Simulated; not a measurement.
**C3H5ClSi: single point in a Gaussian basis, by script**

Aim: a single point in a Gaussian basis, for C3H5ClSi, run from a script. SMILES: CC#C[SiH2]Cl.

Program: an electronic-structure code, driven from Python. Level of theory: revpbe0/cc-pVDZ. These are calculated values, not measurements.

### 1 The structure

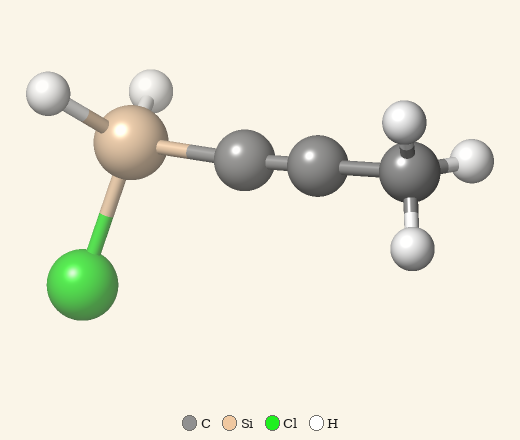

The starting structure, viewed from a chosen angle; carbon grey, silicon light orange, chlorine green, hydrogen white.

No structure file is read: the coordinates are typed or built in the script.

### 2 Script

File energy_c3h5clsi.py:

```python
"""Electronic structure of the C3H5ClSi molecule."""

from dataclasses import dataclass
import json

import dft


@dataclass
class RunConfig:
    basis: str = "cc-pVDZ"
    functional: str = "revpbe0"


settings = RunConfig()

GEOMETRY = """
C    -0.77080   -2.18690    0.09570
C    -0.27260   -0.78890    0.05890
C     0.14710    0.33010    0.02270
Si    0.94640    2.07340   -0.00810
Cl   -0.17710    3.17010   -1.38240
H    -0.17790   -2.81610   -0.47380
H    -1.78870   -2.16310   -0.36380
H    -0.86460   -2.49230    1.10440
H     0.74380    2.75030    1.35650
H     2.29750    2.07220   -0.40720
"""


def main() -> None:
    c3h5clsi = dft.Crystal.molecule()
    for line in GEOMETRY.strip().splitlines():
        symbol, *xyz = line.split()
        c3h5clsi = c3h5clsi.atom(symbol, [float(v) for v in xyz])

    job = (
        c3h5clsi.calculation()
        .basis(gaussian=settings.basis)
        .functional(settings.functional)
    )
    outcome = job.run()
    rep = outcome.report

    print("reference energy %16.6f eV" % rep["reference_energy_ev"])
    print("total energy     %16.6f eV" % rep["free_energy_ev"])
    print("occupied orbitals outside the frozen core (up, down):", rep["n_occupied"], " frozen:", rep["n_frozen"], " virtual:", rep["n_virtual"])

    field = rep["mean_field"]
    print("<S^2> =", round(abs(field["state"]["spin_squared"]), 4), " all-electron relativity setting:", field["relativity"])
    print("passes:", field["passes"])
    if "symmetry" in field:
        print("occupied orbitals by irrep:", field["symmetry"]["occupied"])
    with open("c3h5clsi.json", "w") as handle:
        json.dump({k: rep[k] for k in ("free_energy_ev", "reference_energy_ev", "n_occupied", "n_virtual")}, handle, indent=1)


if __name__ == "__main__":
    main()
```

### 3 Launch

On the command line:

```sh
python energy_c3h5clsi.py
```

Standard output:

```text
reference energy    -23587.707018 eV
total energy        -23587.707018 eV
occupied orbitals outside the frozen core (up, down): [27, 27]  frozen: 0  virtual: [76, 76]
<S^2> = 0.0  all-electron relativity setting: none
passes: {'evaluations': 15, 'products': 12}
occupied orbitals by irrep: [{'A': 27}, {'A': 27}]
```

Wall time 4 s (1 thread of Arm Neoverse V1, shared host); peak memory 0.25 GiB.

It wrote c3h5clsi.json:

```json
{
 "free_energy_ev": -23587.70701826422,
 "reference_energy_ev": -23587.70701826422,
 "n_occupied": [
  27,
  27
 ],
 "n_virtual": [
  76,
  76
 ]
}
```

Lines on the test bed's own set-up are left out of the output.

### 4 The run's own record

The report of the run holds:

```csv
item,value
SCF cycles in all,17
orbitals,103
total energy (eV),-23587.70702
```

### 5 The command-line twin

Run from a file, the same calculation prints its log.

File input.yaml:

```yaml
crystal:
  periodic: [false, false, false]
  atoms:
    - { symbol: C, position_ang: [-0.7708, -2.1869, 0.0957] }
    - { symbol: C, position_ang: [-0.2726, -0.7889, 0.0589] }
    - { symbol: C, position_ang: [0.1471, 0.3301, 0.0227] }
    - { symbol: Si, position_ang: [0.9464, 2.0734, -0.0081] }
    - { symbol: Cl, position_ang: [-0.1771, 3.1701, -1.3824] }
    - { symbol: H, position_ang: [-0.1779, -2.8161, -0.4738] }
    - { symbol: H, position_ang: [-1.7887, -2.1631, -0.3638] }
    - { symbol: H, position_ang: [-0.8646, -2.4923, 1.1044] }
    - { symbol: H, position_ang: [0.7438, 2.7503, 1.3565] }
    - { symbol: H, position_ang: [2.2975, 2.0722, -0.4072] }
basis:
  gaussian: { orbitals: cc-pVDZ }
hamiltonian:
  xc: revpbe0
```

On the command line:

```sh
dft run input.yaml --threads 1 --pin off --max-ram 4096MiB --backend cpu --events-out ev --progress --plain --runs-dir out
```

Standard output:

```text
Warning: RAYON_NUM_THREADS=1 ignored (pool sized by the plan → 1); use --threads N
Engine: dft, aarch64-unknown-linux-gnu
Functional definition: revPBE0
  parameter a = 0.25
  parameter kappa = 1.245
  parameter beta = 0.06672455060314922
  exchange = (1 - a)*pbe_x(kappa = kappa, mu = beta*pi^2/3) + a*exact_x
  correlation = pbe_c(beta = beta)
990 factors; integrals over basis functions are off by at most 1.1e-3 eV
mean field evaluation 1: about -23582.9674 eV, gradient 4.1e1 eV
mean field evaluation 2: about -23582.6674 eV, gradient 4.1e1 eV
mean field evaluation 4: about -23587.4294 eV, gradient 4.3e0 eV
mean field evaluation 8: about -23587.7065 eV, gradient 4.3e-1 eV
mean field evaluation 16: about -23587.7070 eV, gradient 3.4e-5 eV
mean field -23587.70698071 eV, -866.8322432189 hartree, gradient 3.4e-5 eV, S^2 0.000000; 0 other end points of the search recorded, 0 dependent functions left out
reference -23587.70701826 eV, -866.8322445992 hartree; 27, 27 occupied and 76, 76 virtual orbitals, 990 factors
Total energy: -23587.70701826 eV, -866.8322445992 hartree
```

Wall time 3.6 s (1 thread of Arm Neoverse V1, shared host); peak memory 0.19 GiB.

Script and command line differ by 0.000 meV in the energy.

### 6 Summary of results

| quantity | value |
| --- | --- |
| total energy | -23587.7070 eV |

**Reading.** The run converged in 17 cycles with 103 orbitals. The geometry is a force-field or estimated start, not a minimum of this method, and the basis set is short of its limit.
